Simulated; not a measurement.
CuH4NO (SMILES [NH3+][Cu-][OH])

Input file:

```
crystal:
  periodic: [false, false, false]
  atoms:
    - {symbol: Cu, position_ang: [0.933462, -0.110568, 0.248989]}
    - {symbol: N, position_ang: [-0.839957, 0.576838, -0.098384]}
    - {symbol: O, position_ang: [2.588007, -0.720144, 0.450912]}
    - {symbol: H, position_ang: [-1.570708, -0.060132, 0.223002]}
    - {symbol: H, position_ang: [-0.996756, 0.724718, -1.097083]}
    - {symbol: H, position_ang: [-1.005151, 1.473608, 0.361691]}
    - {symbol: H, position_ang: [2.717296, -1.005047, 1.361712]}
basis:
  gaussian:
    orbitals: def2-TZVPD
output: {forces: true, orbitals: {seedname: orbitals}}
hamiltonian:
  xc: pbe0
```

Launched as:

```sh
dft run input.yaml --threads 2 --pin off --max-ram 5220MiB --events-out events.jsonl --progress --plain --runs-dir runs
```

Geometry: PBE0-D4/def2-SVP.

These are results of an electronic-structure code, isolated molecule in a Gaussian basis; Kohn-Sham density functional theory, functional PBE0, not measurements.

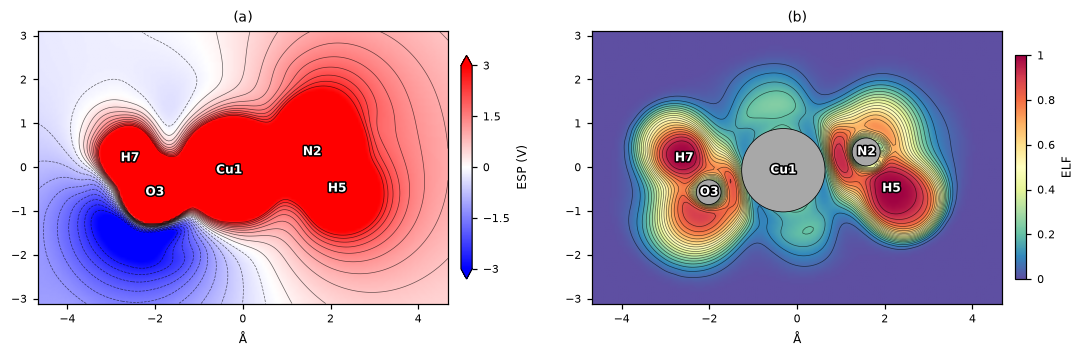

Figure 1. (a) electrostatic potential; (b) electron localisation function on the plane of atoms Cu1, O3 and H7. Grey discs cover the atomic cores in the ELF map.

**Read the bonding off the picture.**

The plane passes through Cu, N, O and H nuclei.
Cu–O (1.77 Å): the ELF peaks at about 0.85 in the valence shell of O, 0.6 Å from its nucleus, and is about 0.25 at the midpoint.
Cu–N (1.93 Å): the ELF peaks at about 0.95 in the valence shell of N, 0.7 Å from its nucleus, and is about 0.20 at the midpoint.
O–H (0.96 Å): the ELF climbs to about 1 towards the hydrogen, as it does in any bond to H: a covalent bond by its length.
N–H (1.02 Å): the ELF climbs to about 1 towards the hydrogen (a covalent bond by its length).
In this plane, outside the dense part of the molecule, the potential is most negative (−3.7 V) near O3.

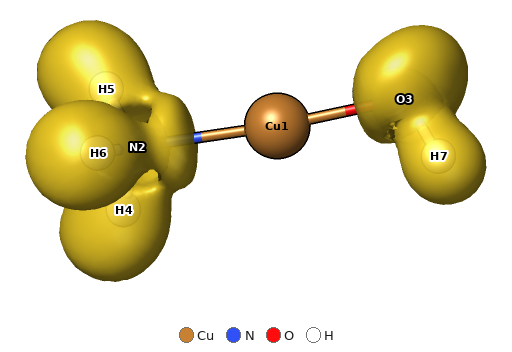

Figure 2. Isosurface of the electron localisation function at 0.75 (yellow), seen at a tilt. Core shells and regions of very low density are left out.

**Describe the localisation domains.**

The ELF exceeds this value in one joined region spread over several atoms (H, N), in which their bonds and any lone pairs are merged and one joined region spread over several atoms (H, O), in which their bonds and any lone pairs are merged.

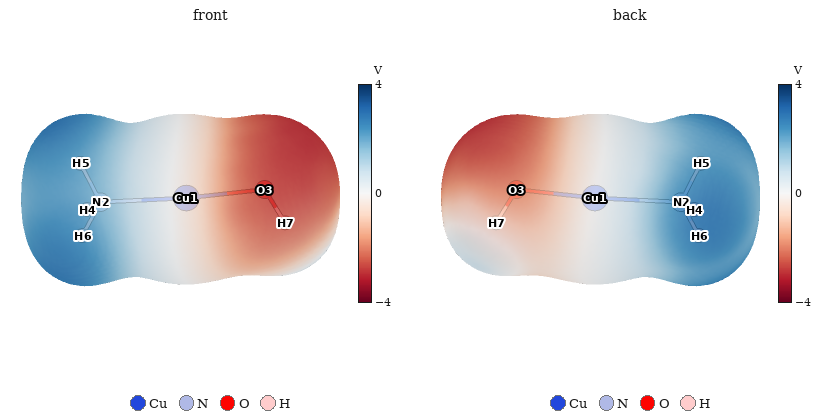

Figure 3. The electrostatic potential painted on the density surface at 0.002 e/bohr³, seen from the front and from behind; red is negative and blue positive.

**Where is the surface potential most negative and most positive?**

The most negative region (about −3.0 V, or −69 kcal/mol for a unit charge) lies over O3, the most positive (about +2.9 V, or +67 kcal/mol for a unit charge) over H4, H5 and H6. O3 is a likely acceptor of a hydrogen bond.

Run time: the run behind this (7 atoms in its input) took 1.9 s (wall time) on 2 threads of AMD EPYC 9R45 (Zen 5). The host was shared, and the program was a development build.
